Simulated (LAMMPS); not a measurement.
# From melt to solid: amorphous 74TiO₂–26ZrO₂ (mol %)

105 atoms are held at 4000 K as a melt and then, over the shaded 74 ps, cooled to 300 K at 50 K/ps at fixed volume, with the pair potential of Pedone and co-workers (2006) in LAMMPS; after 10 ps more at zero pressure the cell has 3.89 g/cm³. Dots are single snapshots, and so few atoms make the temperature jump about.

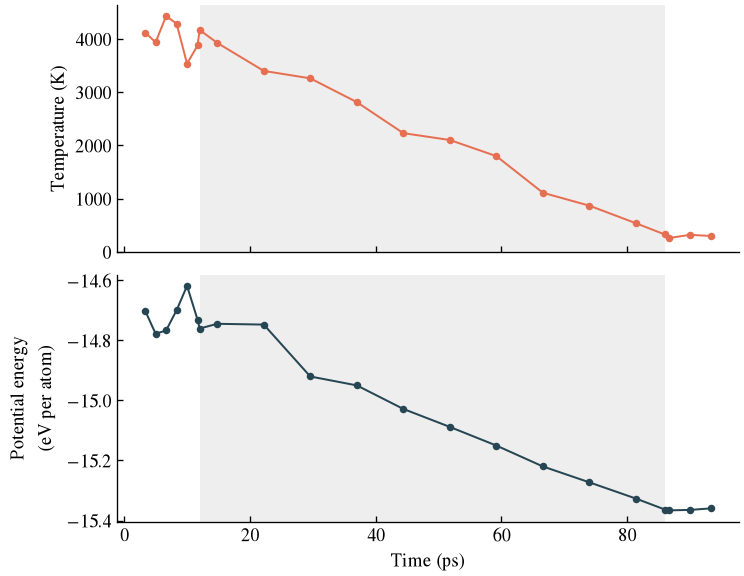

From the melt to the end the potential energy falls by 0.64 eV per atom. Atoms that swing about fixed places lose 3/2 k_B of it for each kelvin, 0.48 eV from the mean 4041 K of the melt to 311 K; the other 0.16 eV goes with the change of structure, and with the wider swings of a melt. 50 K/ps is 5 × 10¹³ K/s, far faster than bulk samples can be quenched.

Unless a measurement is named, the values are calculated.

Cost of the run (LAMMPS, preparing the cell, Zr9Ti26O70, 105 atoms): 38 s of wall time on 1 thread of Arm Neoverse N1, shared host.
